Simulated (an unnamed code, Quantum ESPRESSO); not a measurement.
# HfO2 (Fm-3m): third-order response, part 2 of 3

Wanted: vibrational spectra of HfO2 (Fm-3m) from linear and non-linear response.

Quantum ESPRESSO 8.0 development, patched; DFT LDA, scalar-relativistic, plane waves, PseudoDojo norm-conserving pseudopotentials.

So far. Step 2 (A first look): A gap of 3.6 eV opens on this mesh, so the crystal is taken as an insulator; the start stands at -22 GPa. Step 4 (Self-consistent run for the response): The cell stands at -0.044 GPa, close enough for phonons. The relaxed cell has a = 4.962 Å (conventional setting).

## (5) Linear response at Γ

At q = 0 one unit cell holds all displacements; symmetry groups them into irreducible representations that are solved one by one. The response to a field gives ε∞ and the Born charges, which polar modes need. Third-order response adds the Raman tensors.

File ph.in:

```
phonons
&INPUTPH
  prefix = 'x'
  outdir = './tmp'
  fildyn = 'g.dyn'
  tr2_ph = 1.0d-18
  epsil  = .true.
  lraman = .true.
  elop   = .true.
/
0.000000000000 0.000000000000 0.000000000000
```

Started as:

```bash
$ OMP_NUM_THREADS=1 mpirun -n 2 ph.x -nk 2 -in ph.in > ph.out
```

The log of the run:

```text
[banners, grids, parts of the stress and lines that vanish by symmetry left out]
[banner, memory and clock lines left out]
Program PHONON v.8.0dev

[...]
(   1q-points):
[...]
Exchange-correlation= PW
                           (   1   4   0   0   0   0   0)
[...]
kinetic-energy cut-off    =      84.0000  Ry
     charge density cut-off    =     336.0000  Ry
     convergence threshold     =      1.0E-18
[...]
Exchange-correlation= PW
                           (   1   4   0   0   0   0   0)
[...]
q = (   0.0000000   0.0000000   0.0000000 )
     49 Sym.Ops. (with q -> -q+G )
     G cutoff =  748.2415  (  21595 G-vectors)     FFT grid: ( 40, 40, 40)
     number of k points=    29
[...]
Mode symmetry, O_h (m-3m)  point group:
[...]
Dielectric constant
[...]
End of electric fields calculation
          Dielectric constant in cartesian axis
          (       5.228813255       0.000000000       0.000000000 )
          (       0.000000000       5.228813255       0.000000000 )
          (      -0.000000000       0.000000000       5.228813255 )
          Effective charges (d Force / dE) in cartesian axis without acoustic sum rule applied (asr)
           atom    1  Hf    Mean Z*:        5.54591
      Ex  (        5.54591       -0.00000       -0.00000 )
      Ey  (       -0.00000        5.54591        0.00000 )
      Ez  (        0.00000        0.00000        5.54591 )
           atom    2  O     Mean Z*:       -2.77303
      Ex  (       -2.77303       -0.00000       -0.00000 )
      Ey  (        0.00000       -2.77303       -0.00000 )
      Ez  (       -0.00000       -0.00000       -2.77303 )
           atom    3  O     Mean Z*:       -2.77303
      Ex  (       -2.77303        0.00000       -0.00000 )
      Ey  (        0.00000       -2.77303       -0.00000 )
      Ez  (       -0.00000       -0.00000       -2.77303 )
          Effective charges Sum: Mean:       -0.00015
[...]
Effective charges (d Force / dE) in cartesian axis with asr applied:
           atom    1  Hf    Mean Z*:        5.54596
[...]
atom    2  O     Mean Z*:       -2.77298
[...]
atom    3  O     Mean Z*:       -2.77298
[...]
Dielectric constant from finite-differences
          (       5.228910041       0.000000000      -0.000000000 )
          (       0.000000000       5.228910041       0.000000000 )
          (      -0.000000000       0.000000000       5.228910041 )
[...]
(      -0.000000000      -0.000000000      -0.000000000 )
          (       0.000000000      -0.000000000       0.000000000 )
          (      -0.000000000       0.000000000      -0.000000000 )
          (      -0.000000000      -0.000000000       0.000000000 )
          (       0.000000000      -0.000000000       0.000000000 )
          (      -0.000000000       0.000000000       0.000000000 )
          (      -0.000000000       0.000000000      -0.000000000 )
          (      -0.000000000      -0.000000000      -0.000000000 )
[...]
(      -0.000000000       0.000000000      -0.000000000 )
          (       0.517366047      -0.000000000       0.000000000 )
          (      -0.000000000       0.517366047       0.000000000 )
          (       0.517366047      -0.000000000       0.000000000 )
          (      -0.000000000      -0.000000000       0.000000000 )
[...]
Representation #   1 modes #   1   2   3
[...]
End of self-consistent calculation
     Convergence has been achieved
     Representation #   2 modes #   4   5   6
[...]
End of self-consistent calculation
     Convergence has been achieved
     Representation #   3 modes #   7   8   9
[...]
End of self-consistent calculation
     Convergence has been achieved
[...]
Dielectric constant in cartesian axis
          (       5.228813255       0.000000000       0.000000000 )
          (       0.000000000       5.228813255       0.000000000 )
          (      -0.000000000       0.000000000       5.228813255 )
          Effective charges (d Force / dE) in cartesian axis without acoustic sum rule applied (asr)
           atom    1  Hf    Mean Z*:        5.54591
      Ex  (        5.54591       -0.00000       -0.00000 )
      Ey  (       -0.00000        5.54591        0.00000 )
      Ez  (        0.00000        0.00000        5.54591 )
           atom    2  O     Mean Z*:       -2.77303
      Ex  (       -2.77303       -0.00000       -0.00000 )
      Ey  (        0.00000       -2.77303       -0.00000 )
      Ez  (       -0.00000       -0.00000       -2.77303 )
           atom    3  O     Mean Z*:       -2.77303
      Ex  (       -2.77303        0.00000       -0.00000 )
      Ey  (        0.00000       -2.77303       -0.00000 )
      Ez  (       -0.00000       -0.00000       -2.77303 )
          Effective charges Sum: Mean:       -0.00015
[...]
Effective charges (d Force / dE) in cartesian axis with asr applied:
           atom    1  Hf    Mean Z*:        5.54596
[...]
atom    2  O     Mean Z*:       -2.77298
[...]
atom    3  O     Mean Z*:       -2.77298
[...]
q = (    0.000000000   0.000000000   0.000000000 )
[...]
freq (    1) =       0.036325 [THz] =       1.211688 [cm-1]
     freq (    2) =       0.036325 [THz] =       1.211688 [cm-1]
     freq (    3) =       0.036325 [THz] =       1.211688 [cm-1]
     freq (    4) =       7.759368 [THz] =     258.824668 [cm-1]
     freq (    5) =       7.759368 [THz] =     258.824668 [cm-1]
     freq (    6) =       7.759368 [THz] =     258.824668 [cm-1]
     freq (    7) =      18.335669 [THz] =     611.612092 [cm-1]
     freq (    8) =      18.335669 [THz] =     611.612092 [cm-1]
     freq (    9) =      18.335669 [THz] =     611.612092 [cm-1]
[...]
Mode symmetry, O_h (m-3m)  point group:
     freq (   1-   3) =          1.2  [cm-1]   --> T_1u G_15  G_4- I
     freq (   4-   6) =        258.8  [cm-1]   --> T_1u G_15  G_4- I
     freq (   7-   9) =        611.6  [cm-1]   --> T_2g G_25' G_5+ R
```

Read from the output:

```
miss of the charge sum rule                                       : 1.50e-4 e
largest acoustic frequency at the zone centre before the sum rule : 1.21 cm⁻¹
highest optical zone-centre mode (no LO-TO term)                  : 611.6 cm⁻¹
lowest optical zone-centre mode                                   : 258.8 cm⁻¹
mean high-frequency dielectric constant                           : 5.229
largest Born charge in size (third of the trace)                  : 5.546 e
```

Born charge (rows field, columns displacement), before the sum rule (e), principal values of the symmetric part by kind of site:

```tsv
atom	atoms with these values	low	middle	high	mean
Hf1	1	5.55	5.55	5.55	5.55
O2	2	-2.77	-2.77	-2.77	-2.77
```

In full for Hf1:

```
5.55 0.00 0.00
0.00 5.55 0.00
0.00 0.00 5.55
```

High-frequency dielectric tensor:

```
5.23 0.00 0.00
0.00 5.23 0.00
0.00 0.00 5.23
```

The acoustic modes at Γ come out as far as 1.2 cm⁻¹ from zero, where they should vanish, a small numerical error; the Born charges miss their sum rule by 1.5e-4 e, which is good.

## (6) Zone-centre analysis

A rigid shift of the crystal must cost nothing, but grids and finite bases break this; the acoustic sum rule is imposed before the matrix is diagonalised again. With Born charges the intensities follow, and the static dielectric tensor.

File dynmat.in:

```
&INPUT
  fildyn = 'g.dyn'
  asr    = 'simple'
  fileig = 'dynmat.eig'
  lperm  = .true.
/
```

Started as:

```bash
$ dynmat.x -in dynmat.in > dynmat.out
```

The log of the run:

```text
[banner, memory and clock lines left out]
Program DYNMAT v.8.0dev

     Reading Dynamical Matrix from file g.dyn
     ...Force constants read
     ...epsilon and Z* read
     ...Raman cross sections read
     A direction for q was not specified:TO-LO splitting will be absent

     Polarizability (A^3 units)
     multiply by 0.415006 for Clausius-Mossotti correction (not under assume_isolated = 'mt')
        10.276505    0.000000   -0.000000
         0.000000   10.276505    0.000000
         0.000000    0.000000   10.276505

     IR activities are in (D/A)^2/amu units
     Raman activities are in A^4/amu units
     multiply Raman by 0.029663 for Clausius-Mossotti correction (not under assume_isolated = 'mt')

# mode   [cm-1]    [THz]      IR          Raman   depol.fact
    1     -0.00   -0.0000    0.0000         0.0000    0.4799
    2      0.00    0.0000    0.0000         0.0000    0.4459
    3      0.00    0.0000    0.0000         0.0000    0.7092
    4    258.81    7.7589   26.1524         0.0000    0.2941
    5    258.81    7.7589   26.1524         0.0000    0.6922
    6    258.81    7.7589   26.1524         0.0000    0.7432
    7    611.60   18.3354    0.0000        14.8185    0.7500
    8    611.60   18.3354    0.0000        14.8185    0.7500
    9    611.60   18.3354    0.0000        14.8185    0.7500

Electronic dielectric permittivity tensor (relative, adimensional)
         5.228813    0.000000   -0.000000
         0.000000    5.228813    0.000000
         0.000000    0.000000    5.228813

 ... with zone-center polar mode contributions
        32.498168    0.000000    0.000000
         0.000000   32.498168    0.000000
         0.000000   -0.000000   32.498168

 )
 **************************************************************************
```

This step gave:

```
mean static dielectric constant : 32.50
```

Unit eigenvectors of the mass-weighted matrix after the sum rule; no LO-TO term. Modes at Γ, with each element's share of the kinetic energy:

```tsv
mode	frequency (cm⁻¹)	symmetry	Hf %	O %
1	0.0	acoustic	85	15
2	0.0	acoustic	85	15
3	0.0	acoustic	85	15
4	258.8	T1u	15	85
5	258.8	T1u	15	85
6	258.8	T1u	15	85
7	611.6	T2g	0	100
8	611.6	T2g	0	100
9	611.6	T2g	0	100
```

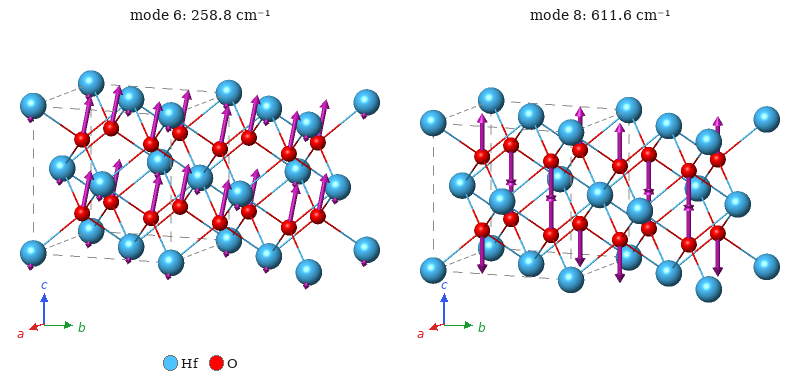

Displacement patterns of modes 6 and 8 at Γ; arrows are exaggerated. 1×2×1 conventional cells are drawn. Some periodic images of atoms are drawn too.

Degenerate modes summed, no LO-TO term. Infrared lines, with heights relative to the strongest:

```tsv
position (cm⁻¹)	lines merged	label	IR intensity, relative
259	3	T1u	100
612	3	T2g	0.0
```

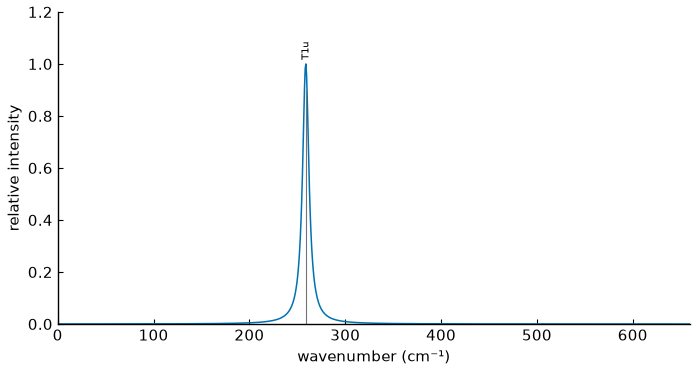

The infrared spectrum, broadened with Lorentzians of width 8 cm⁻¹; bars mark the lines.

Degenerate modes summed. Raman lines, with heights relative to the strongest:

```tsv
position (cm⁻¹)	lines merged	label	Raman activity, relative
259	3	T1u	0.0
612	3	T2g	100
```

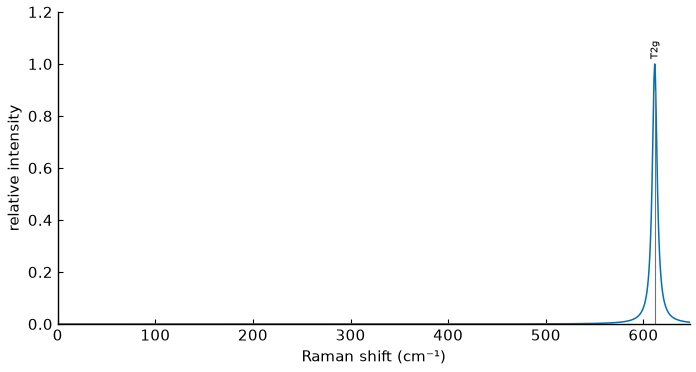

The Raman spectrum, broadened with Lorentzians of width 6 cm⁻¹; bars mark the lines.

Static dielectric tensor (ions relaxed, fixed cell):

```
32.50  0.00  0.00
 0.00 32.50  0.00
 0.00  0.00 32.50
```

The rule moves no optical mode by more than 0.1 cm⁻¹.

## (7) Sum rules set otherwise: a sum rule for molecules or wires on a crystal

This rule also removes rotations, which suits molecules and not a crystal; it is tried to see the harm.

File dynmat.in:

```
&INPUT
  fildyn = 'g.dyn'
  asr    = 'zero-dim'
  fileig = 'dynmat.eig'
  lperm  = .true.
/
```

Started as:

```bash
$ dynmat.x -in dynmat.in > dynmat.out
```

The log of the run:

```text
[banner, memory and clock lines left out]
Program DYNMAT v.8.0dev

     Reading Dynamical Matrix from file g.dyn
     ...Force constants read
     ...epsilon and Z* read
     ...Raman cross sections read
     Warning: this looks like a crystal, not a molecule in a box: use asr = 'crystal'
     Acoustic Sum Rule: || Z*(ASR) - Z*(orig)|| =    1.471641E-04
     Acoustic Sum Rule: ||dyn(ASR) - dyn(orig)||=    5.042993E-01
     Message from routine dynmat:
     WARNING: the charges keep any dipole. Ignore the strengths of the modes set to zero; with q typed a rigid rotation may get a frequency
     A direction for q was not specified:TO-LO splitting will be absent

     Polarizability (A^3 units)
     multiply by 0.415006 for Clausius-Mossotti correction (not under assume_isolated = 'mt')
        10.276505    0.000000   -0.000000
         0.000000   10.276505    0.000000
         0.000000    0.000000   10.276505

     IR activities are in (D/A)^2/amu units
     Raman activities are in A^4/amu units
     multiply Raman by 0.029663 for Clausius-Mossotti correction (not under assume_isolated = 'mt')

# mode   [cm-1]    [THz]      IR          Raman   depol.fact
    1     -0.00   -0.0000   17.1020         2.8569    0.7500
    2     -0.00   -0.0000   19.4753         3.2533    0.7500
    3     -0.00   -0.0000    1.1642         0.1945    0.7500
    4     -0.00   -0.0000    1.4157         0.2365    0.7500
    5      0.00    0.0000    1.2383         0.2069    0.7500
    6    258.81    7.7589   26.1524         0.0000    0.7013
    7    460.64   13.8096    5.9547        11.4445    0.7500
    8    460.64   13.8096    5.9547        11.4445    0.7500
    9    611.61   18.3357    0.0000        14.8185    0.7500

Electronic dielectric permittivity tensor (relative, adimensional)
         5.228813    0.000000   -0.000000
         0.000000    5.228813    0.000000
         0.000000    0.000000    5.228813

 ... with zone-center polar mode contributions
        15.625123   -8.436334   -8.436334
        -8.436334   15.625123    8.436334
        -8.436334    8.436334   15.625123
```

The run ended normally, but on settings that are not sound.

The fault: a sum rule for molecules or wires on a crystal; 2 optical modes are projected out to zero frequency, as if they were rotations, and the static dielectric tensor is spoilt.

For a crystal the rule has to be 'simple' or 'crystal'.

Zone-centre frequencies as printed; negative means imaginary. Modes:

```tsv
mode	frequency (cm⁻¹)
1	0
2	0
3	0
4	0
5	0
6	258.8
7	460.6
8	460.6
9	611.6
```

## (8) Modes along a direction of q (1 0 0)

A longitudinal polar mode sets up a macroscopic field that stiffens it; the term hangs on the direction from which q goes to zero.

File dynmat.in:

```
&INPUT
  fildyn = 'g.dyn'
  asr    = 'simple'
  fileig = 'dynmat.eig'
  q(1)   = 1.0
  q(2)   = 0.0
  q(3)   = 0.0
/
```

Started as:

```bash
$ dynmat.x -in dynmat.in > dynmat.out
```

The log of the run:

```text
[banner, memory and clock lines left out]
Program DYNMAT v.8.0dev

     Reading Dynamical Matrix from file g.dyn
     ...Force constants read
     ...epsilon and Z* read
     ...Raman cross sections read

     Polarizability (A^3 units)
     multiply by 0.415006 for Clausius-Mossotti correction (not under assume_isolated = 'mt')
        10.276505    0.000000   -0.000000
         0.000000   10.276505    0.000000
         0.000000    0.000000   10.276505

     IR activities are in (D/A)^2/amu units
     Raman activities are in A^4/amu units
     multiply Raman by 0.029663 for Clausius-Mossotti correction (not under assume_isolated = 'mt')

# mode   [cm-1]    [THz]      IR          Raman   depol.fact
    1     -0.00   -0.0000    0.0000         0.0000    0.5222
    2      0.00    0.0000    0.0000         0.0000    0.4023
    3      0.00    0.0000    0.0000         0.0000    0.7479
    4    258.81    7.7589   26.1524         0.0000    0.4038
    5    258.81    7.7589   26.1524         0.0000    0.5558
    6    611.60   18.3354    0.0000        14.8185    0.7500
    7    611.60   18.3354    0.0000        14.8185    0.7500
    8    611.60   18.3354    0.0000        14.8185    0.7500
    9    645.22   19.3431   26.1524         0.0000    0.7466

[end of the log left out, with the tail of the file of modes that dynmat.x writes under the same name]
```

Numbers from this step:

* highest mode moved by the LO-TO term: 645.2 cm⁻¹

Zone-centre frequencies as printed; negative means imaginary. Modes:

```tsv
mode	frequency (cm⁻¹)
1	0
2	0
3	0
4	258.8
5	258.8
6	611.6
7	611.6
8	611.6
9	645.2
```

The field moves one mode, from 259 to 645 cm⁻¹; the others stay.

[end of part 2 of 3]

[Host names and launcher messages were left out of these logs when they were recorded.]

[Logs are printed without paths, hosts, clocks, repeated set-up lines and the standing remarks that a program may print on its own settings, such as how far it seeks lower states.]

[Hosts, paths, dates, database ids (printed as entryN), source tags and the programs' standing remarks are cut or masked in the printed files.]
